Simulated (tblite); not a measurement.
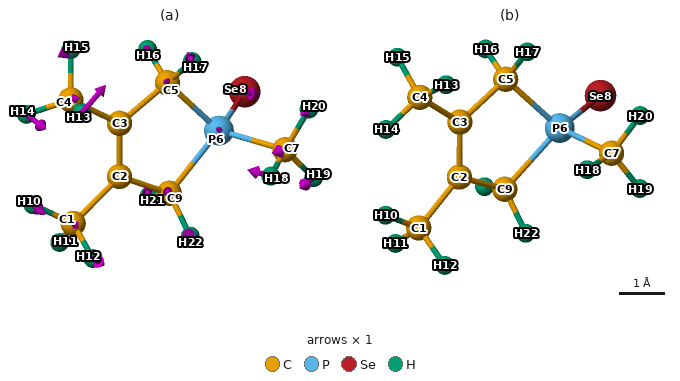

The structure of C7H13PSe before (left) and after (right) a relaxation, at one scale. The purple arrows give the displacements, at their true length.

Style: ball-and-stick. Shown at a tilt.

These are results of tblite 0.8.0, GFN2-xTB geometry optimisation, gas phase, not measurements. 

> Summarise the run.

The energy falls by 107.4 kJ/mol in 176 geometry steps. The largest move after the best rigid fit is that of H14, 0.89 Å. By element the largest moves are H 0.89 Å, C 0.41 Å, Se 0.41 Å, P 0.10 Å. Near-neighbour distances that change, for instance: P6–Se8 1.933 → 2.091 Å, C2–C3 1.267 → 1.332 Å, P6–C9 1.784 → 1.842 Å, C3–C4 1.541 → 1.494 Å. Bond angles that change, for instance: C5–P6–C7 113.7° → 105.0°, C5–P6–Se8 109.8° → 118.2°, C2–C1–H11 102.5° → 109.8°. Among other motions, torsion angles change about C3–C4 by about 35°. The run took 1.7 s on 1 thread of Intel(R) Xeon(R) Platinum 8488C (shared host).
